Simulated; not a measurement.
Input

```
crystal:
  periodic: [false, false, false]
  atoms:
    - {symbol: Si, position_ang: [-0.550124, 1.118332, 0.009161]}
    - {symbol: H, position_ang: [2.538155, -0.482818, 0.122238]}
    - {symbol: O, position_ang: [-0.826549, -0.443373, 0.422734]}
    - {symbol: Si, position_ang: [-0.528474, -1.636774, 1.494227]}
    - {symbol: H, position_ang: [-1.756204, 1.919488, 0.351232]}
    - {symbol: H, position_ang: [0.599297, 1.635581, 0.804509]}
    - {symbol: H, position_ang: [2.394165, -1.086813, -0.292240]}
    - {symbol: C, position_ang: [-0.192766, 1.229925, -1.809502]}
    - {symbol: H, position_ang: [0.477071, -1.196678, 2.498265]}
    - {symbol: H, position_ang: [-1.787285, -2.003085, 2.192136]}
    - {symbol: H, position_ang: [-0.009155, -2.824829, 0.770119]}
    - {symbol: H, position_ang: [-0.033637, 2.271597, -2.101624]}
    - {symbol: H, position_ang: [-1.028458, 0.837336, -2.393466]}
    - {symbol: H, position_ang: [0.703965, 0.662311, -2.067887]}
basis:
  gaussian: {orbitals: def2-TZVPP}
hamiltonian: {xc: pbe0, dispersion: d4}
output: {orbitals: {seedname: orbitals}}
```

Run with:

```sh
dft run in.yaml --threads 8 --pin off --events-out ev --progress --plain --max-ram 19148MiB
```

The product side of a reaction path; geometry: PBE0-D4/def2-TZVP.

These are results of an electronic-structure code, RKS PBE0-D4/def2-TZVPP, not measurements.

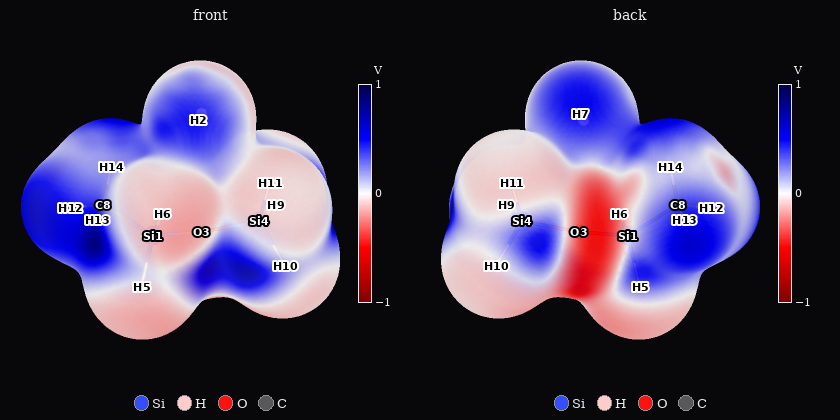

CH8OSi2···H2. The electrostatic potential painted on the density surface at 0.001 e/bohr³, seen from the front and from behind; red is negative and blue positive.

Where is the surface potential most negative and most positive?

Answer. The most negative region (about −0.5 V, or −12 kcal/mol for a unit charge) lies over O3, the most positive (about +0.8 V, or +18 kcal/mol for a unit charge) over Si1 and Si4.

The PBE0-D4/def2-TZVPP run behind this (14 atoms in its input) took 2 s on 8 threads of Arm Neoverse V1. The host was shared, and the program was a development build.
